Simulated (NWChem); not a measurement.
## H₂O₃: single-point calculation

H₂O₃, computed with B3LYP/6-31G*, RKS (NWChem 7.3.0).

A bond length was changed on purpose from its optimised value.

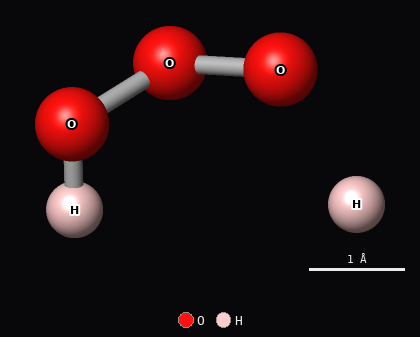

Fig. 1: The input geometry (ball-and-stick view, seen at a tilt). Sticks are drawn by distance; a stretched bond gets none, so the picture shows separate pieces. Bond lengths as drawn: H–O 0.97 Å and O–O 1.40 Å.

**The input**
```
start mol
memory stack 880 mb heap 220 mb global 1100 mb
geometry units angstroms noautosym nocenter noautoz
 O       -1.021274      -1.379236       0.222740
 O       -0.186604      -0.722846       1.139110
 O        1.120136      -0.746116       0.629950
 H       -1.363364      -0.651066      -0.316320
 H        1.239280       0.782200      -0.199990
end
basis "ao basis"
 O library 6-31G*
 H library 6-31G*
end
dft
 xc b3lyp
 grid xfine
 convergence energy 1e-08
 iterations 100
 mulliken
 noprint "final vectors analysis"
end
task dft energy
```

Launch command:
```bash
nwchem mol.nw > mol.out
```

**What the program printed**
```
Northwest Computational Chemistry Package (NWChem) 7.3.0
             --------------------------------------------------------

           Job information
           ---------------

    nwchem branch   = 7.3.0
    use scalapack   = T
    input           = mol.nw
    prefix          = mol.
    data base       = ./mol.db
    status          = startup
    nproc           =        1

           Memory information
           ------------------

    heap     =     28835840 doubles =      220.0 Mbytes
    stack    =    115343357 doubles =      880.0 Mbytes
    global   =    144179200 doubles =     1100.0 Mbytes (distinct from heap & stack)
    total    =    288358397 doubles =     2200.0 Mbytes
    verify   = yes
    hardfail = no

           Directory information
           ---------------------

  0 permanent = .
  0 scratch   = .

                                NWChem Input Module
                                -------------------

 Scaling coordinates for geometry "geometry" by  1.889725989
 (inverse scale =  0.529177249)

                             Geometry "geometry" -> ""
                             -------------------------

 Output coordinates in angstroms (scale by  1.889725989 to convert to a.u.)

  No.       Tag          Charge          X              Y              Z
 ---- ---------------- ---------- -------------- -------------- --------------
    1 O                    8.0000    -1.02127400    -1.37923600     0.22274000
    2 O                    8.0000    -0.18660400    -0.72284600     1.13911000
    3 O                    8.0000     1.12013600    -0.74611600     0.62995000
    4 H                    1.0000    -1.36336400    -0.65106600    -0.31632000
    5 H                    1.0000     1.23928000     0.78220000    -0.19999000

      Atomic Mass
      -----------

      O                 15.994910
      H                  1.007825

 Effective nuclear repulsion energy (a.u.)      77.0990962738

            Nuclear Dipole moment (a.u.)
            ----------------------------
        X                 Y               Z
 ---------------- ---------------- ----------------
    -1.5609514611   -42.8107029220    29.1359653673

            XYZ format geometry
            -------------------
     5
 geometry
 O                    -1.02127400    -1.37923600     0.22274000
 O                    -0.18660400    -0.72284600     1.13911000
 O                     1.12013600    -0.74611600     0.62995000
 H                    -1.36336400    -0.65106600    -0.31632000
 H                     1.23928000     0.78220000    -0.19999000

 ==============================================================================
                                internuclear distances
 ------------------------------------------------------------------------------
       center one      |      center two      | atomic units |  angstroms
 ------------------------------------------------------------------------------
    2 O                |   1 O                |     2.65051  |     1.40259
    3 O                |   2 O                |     2.65058  |     1.40262
    4 H                |   1 O                |     1.83005  |     0.96842
 ------------------------------------------------------------------------------
                         number of included internuclear distances:          3
 ==============================================================================

 ==============================================================================
                                 internuclear angles
 ------------------------------------------------------------------------------
        center 1       |       center 2       |       center 3       |  degrees
 ------------------------------------------------------------------------------
    2 O                |   1 O                |   4 H                |   102.83
    1 O                |   2 O                |   3 O                |   108.03
 ------------------------------------------------------------------------------
                            number of included internuclear angles:          2
 ==============================================================================

                      Basis "ao basis" -> "" (cartesian)
                      -----
  [basis functions not shown]

 Summary of "ao basis" -> "" (cartesian)
 ------------------------------------------------------------------------------
       Tag                 Description            Shells   Functions and Types
 ---------------- ------------------------------  ------  ---------------------
 O                           6-31G*                  6       15   3s2p1d
 H                           6-31G*                  2        2   2s

                                 NWChem DFT Module
                                 -----------------

 Summary of "ao basis" -> "ao basis" (cartesian)
 ------------------------------------------------------------------------------
       Tag                 Description            Shells   Functions and Types
 ---------------- ------------------------------  ------  ---------------------
 O                           6-31G*                  6       15   3s2p1d
 H                           6-31G*                  2        2   2s

  Caching 1-el integrals
  itol2e modified to match energy
  convergence criterion.
  tol_rho modified to match energy
  convergence criterion.

            General Information
            -------------------
          SCF calculation type: DFT
          Wavefunction type:  closed shell.
          No. of atoms     :     5
          No. of electrons :    26
           Alpha electrons :    13
            Beta electrons :    13
          Charge           :     0
          Spin multiplicity:     1
          Use of symmetry is: off; symmetry adaption is: off
          Maximum number of iterations: 100
          AO basis - number of functions:    49
                     number of shells:    22
          Convergence on energy requested:  1.00D-08
          Convergence on density requested:  1.00D-05
          Convergence on gradient requested:  5.00D-04

              XC Information
              --------------
                         B3LYP Method XC Potential
                     Hartree-Fock (Exact) Exchange  0.200
                        Slater Exchange Functional  0.800 local
                    Becke 1988 Exchange Functional  0.720 non-local
              Lee-Yang-Parr Correlation Functional  0.810
                  VWN I RPA Correlation Functional  0.190 local

             Grid Information
             ----------------
          Grid used for XC integration:  xfine
          Radial quadrature: Mura-Knowles
          Angular quadrature: Lebedev.
          Tag              B.-S. Rad. Rad. Pts. Rad. Cut. Ang. Pts.
          ---              ---------- --------- --------- ---------
          O                   0.60      100           9.0      1454
          H                   0.35      100           9.0      1202
          Grid pruning is: on
          Number of quadrature shells:   500
          Spatial weights used:  Erf1

          Convergence Information
          -----------------------
          Convergence aids based upon iterative change in
          total energy or number of iterations.
          Levelshifting, if invoked, occurs when the
          HOMO/LUMO gap drops below (HL_TOL):  1.00D-02
          DIIS, if invoked, will attempt to extrapolate
          using up to (NFOCK): 10 stored Fock matrices.

                    Damping( 0%)  Levelshifting(0.5)       DIIS
                  --------------- ------------------- ---------------
          dE  on:    start            ASAP                start
          dE off:    2 iters        100 iters           100 iters

      Screening Tolerance Information
      -------------------------------
          Density screening/tol_rho:  1.00D-11
          AO Gaussian exp screening on grid/accAOfunc:  18
          CD Gaussian exp screening on grid/accCDfunc:  20
          XC Gaussian exp screening on grid/accXCfunc:  20
          Schwarz screening/accCoul:  1.00D-09

      Superposition of Atomic Density Guess
      -------------------------------------

 Sum of atomic energies:        -225.25952177

      Non-variational initial energy
      ------------------------------

 Total energy =    -225.204436
 1-e energy   =    -464.090853
 2-e energy   =     161.787321
 HOMO         =      -0.272323
 LUMO         =      -0.097603

   Time after variat. SCF:      0.1

     ---------------------------------------------
      Total Density - Mulliken Population Analysis
     ---------------------------------------------

    Atom       Charge   Shell Charges
 -----------   ------   -------------------------------------------------------
    1 O    8     8.54   2.00  0.95  2.87  0.84  1.81  0.07
    2 O    8     7.94   2.00  0.95  2.52  0.87  1.53  0.08
    3 O    8     8.54   2.00  0.98  2.75  0.91  1.86  0.05
    4 H    1     0.50   0.38  0.13
    5 H    1     0.48   0.15  0.32
   Time prior to 1st pass:      0.1

 Grid_pts file          = ./mol.gridpts.0
 Record size in doubles =  12289        No. of grid_pts per rec  =   3070
 Max. records in memory =    262        Max. recs in file   = *********

 Grid integrated density:      25.999999316162
 Requested integration accuracy:   0.10E-07

           Memory utilization after 1st SCF pass:
           Heap Space remaining (MW):        0.00                  20
          Stack Space remaining (MW):      115.34           115342940

   convergence    iter        energy       DeltaE   RMS-Dens  Diis-err    time
 ---------------- ----- ----------------- --------- --------- ---------  ------
 d= 0,ls=0.0,diis     1   -226.4598063486 -3.04D+02  2.93D-02  7.54D-01     0.7
 Grid integrated density:      25.999999480240
 Requested integration accuracy:   0.10E-07
 d= 0,ls=0.0,diis     2   -226.2527510151  2.07D-01  2.15D-02  2.50D+00     1.2
 Grid integrated density:      25.999999372617
 Requested integration accuracy:   0.10E-07
 d= 0,ls=0.0,diis     3   -226.5193019907 -2.67D-01  7.60D-03  3.75D-01     1.8
 Grid integrated density:      25.999999389785
 Requested integration accuracy:   0.10E-07
 d= 0,ls=0.0,diis     4   -226.5514210675 -3.21D-02  3.96D-03  6.26D-02     2.4
 d= 0,ls=0.0,diis     5   -226.5557539939 -4.33D-03  2.23D-03  1.36D-02     3.1
  Resetting Diis
 d= 0,ls=0.0,diis     6   -226.5574253168 -1.67D-03  7.13D-04  1.93D-03     3.8
 d= 0,ls=0.0,diis     7   -226.5577009339 -2.76D-04  1.38D-04  1.57D-05     4.5
 d= 0,ls=0.0,diis     8   -226.5576968651  4.07D-06  1.18D-04  4.58D-05     5.1
 d= 0,ls=0.0,diis     9   -226.5577020637 -5.20D-06  3.54D-05  4.82D-06     5.7
 d= 0,ls=0.0,diis    10   -226.5577026484 -5.85D-07  9.95D-06  8.57D-07     6.3
 d= 0,ls=0.0,diis    11   -226.5577027322 -8.37D-08  2.76D-06  5.87D-08     6.9
 d= 0,ls=0.0,diis    12   -226.5577027366 -4.44D-09  1.66D-06  7.48D-09     7.5

         Total DFT energy =     -226.557702736623
      One electron energy =     -464.658790614434
           Coulomb energy =      187.160533678564
    Exchange-Corr. energy =      -26.158542074547
 Nuclear repulsion energy =       77.099096273794

 Numeric. integr. density =       25.999999999272

     Total iterative time =      7.5s

     ---------------------------------------------
      Total Density - Mulliken Population Analysis
     ---------------------------------------------

    Atom       Charge   Shell Charges
 -----------   ------   -------------------------------------------------------
    1 O    8     8.35   1.99  0.95  2.83  0.93  1.59  0.05
    2 O    8     8.02   1.99  0.98  2.71  0.95  1.33  0.06
    3 O    8     8.16   1.99  0.99  2.64  0.99  1.53  0.02
    4 H    1     0.59   0.48  0.11
    5 H    1     0.88   0.32  0.55

     -------------------------------------------
      Total Density - Lowdin Population Analysis
     -------------------------------------------

    Atom       Charge   Shell Charges
 -----------   ------   -------------------------------------------------------
    1 O    8     8.30   1.98  0.76  2.70  0.49  1.81  0.58
    2 O    8     7.99   1.98  0.78  2.57  0.48  1.58  0.60
    3 O    8     8.17   1.98  0.80  2.52  0.54  1.75  0.59
    4 H    1     0.66   0.45  0.22
    5 H    1     0.87   0.34  0.53

 center of mass
 --------------
 x =  -0.05776774 y =  -1.71678451 z =   1.18440744

 moments of inertia (a.u.)
 ------------------
          56.637133987153         -42.148320610620         -19.251284826382
         -42.148320610620         175.260467724139         -10.421558689594
         -19.251284826382         -10.421558689594         171.939616075120

     Multipole analysis of the density
     ---------------------------------

     L   x y z        total         alpha         beta         nuclear
     -   - - -        -----         -----         ----         -------
     0   0 0 0     -0.000000    -13.000000    -13.000000     26.000000

     1   1 0 0     -0.385586      0.587682      0.587682     -1.560951
     1   0 1 0      0.819114     21.814908     21.814908    -42.810703
     1   0 0 1     -0.621487    -14.878726    -14.878726     29.135965

     2   2 0 0    -12.016056    -45.387559    -45.387559     78.759062
     2   1 1 0      0.300650    -13.274563    -13.274563     26.849776
     2   1 0 1      0.416132     -3.913165     -3.913165      8.242462
     2   0 2 0    -14.393146    -51.634224    -51.634224     88.875301
     2   0 1 1      0.419094     22.984921     22.984921    -45.550747
     2   0 0 2    -13.306644    -31.815448    -31.815448     50.324252

 Task  times  cpu:        7.5s     wall:        7.5s
 Total times  cpu:        7.5s     wall:        7.5s
```

**Key numbers**

- outcome: converged
- total energy: −226.557703 hartree
- basis functions: 49
- SCF solution under orbital rotations: stable
- dipole moment: 2.79 D
- hardware: 1 thread of Intel Xeon (Granite Rapids), 32 GiB of memory available, shared host
- wall time: 8.1 s
- peak memory: 0.12 GiB
